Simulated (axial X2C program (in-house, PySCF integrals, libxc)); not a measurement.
## Relativistic diatomic calculation for TeMo⁺

TeMo⁺, single determinant with Ω = 1/2 (not the lowest found). The distance is the PBE0 minimum at charge 1. Computed at this level: expectation values, HF and Kohn-Sham, two-component X2C with atomic mean-field Coulomb and Gaunt terms, Te dyall-cv3z, Mo dyall-cv3z (cores contracted) (axial X2C program (in-house, PySCF integrals, libxc)).

### The input
```
{"zs": [52, 42], "q": 1, "bas": ["dyall-cv3z", "dyall-cv3z"], "r0": 2.49, "levels": ["PBE0", "HF", "B3LYP", "PBE", "LDA"], "nst": 3}
```

The line is the task of a batch: nuclear charges, charge, bases, the levels to run, a first guess of the distance and further settings. This report covers the levels named above. The log is that of the reference distance.

Hardware: 1 thread of Arm Neoverse N1, 54 GiB of memory available, shared host.

Launched within a batch (the task file carries these settings):
```bash
python <driver script> task.json out
```

### Log
```
two-component X2C + atomic mean field  PBE0
basis functions 278  fitting functions 1312  grid points 5801
iter        total energy     max residual
   1     -10836.051462681     2.54e+00
   2     -10836.883497151     5.07e-03
   3     -10836.883033401     7.00e-03
   4     -10836.884416682     4.07e-03
   5     -10836.884810795     1.25e-03
   6     -10836.884873812     3.04e-04
   7     -10836.884876228     7.74e-05
   8     -10836.884876596     3.32e-05
   9     -10836.884876842     1.33e-05
  10     -10836.884876876     8.27e-06
  11     -10836.884876884     5.19e-06
  12     -10836.884876888     9.85e-07
  13     -10836.884876889     5.73e-07
converged
one-electron -15795.27127983  Coulomb 4805.04907486  exact exchange -74.27096971  xc functional -227.26298523  nuclear repulsion 460.81460472  atomic mean-field constant -5.94332170
```

### Expectation values by level of theory

```csv
quantity,PBE0,HF,B3LYP,PBE,LDA
effective field for an electron dipole moment (GV/cm),0.0645,0.513,0.00740,−0.00927,−0.266
field gradient at the first nucleus (a.u.),0.165,2.32,−0.258,−0.0411,−0.220
field gradient at the second nucleus (a.u.),0.440,0.211,0.408,0.233,0.101
"A∥/gI, first nucleus (MHz)",−1880,−2030,−1900,−1800,−1860
"A∥/gI, second nucleus (MHz)",−2370,−3790,−2160,−2120,−1890
```

Each column comes from one determinant with 3 or more unpaired spinors, which can mix states, in a basis with contracted cores. The levels disagree widely: the effective field runs from −0.266 to 0.513 GV/cm, A∥/gI at the second nucleus runs from −3790 to −1890 MHz, the field gradient at the first nucleus runs from −0.258 to 2.32 a.u. and the field gradient at the second nucleus runs from 0.101 to 0.440 a.u. They may not all have settled in the same state, and these values aren't reliable properties of the molecule.

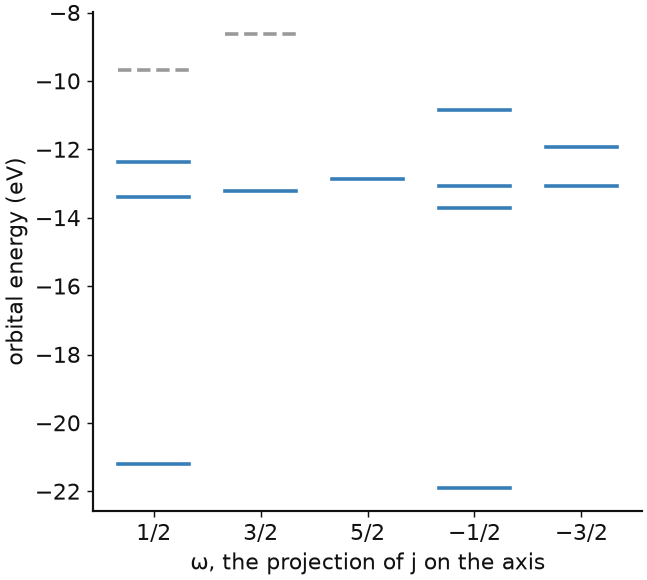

Figure 1. Orbital energies (PBE0) near the frontier at 2.51 Å, filled (solid) and empty (dashed). The highest filled spinor (−1/2; 64 % Te p, 20 % Mo d) lies at −10.86 eV, the lowest empty one (1/2; 43 % Mo s, 35 % Mo d) at −9.68 eV.

### Key numbers

| quantity | value |
| --- | --- |
| outcome | converged; the levels of theory disagree widely |
| wall time | 17 s |
| peak memory | 0.65 GiB |
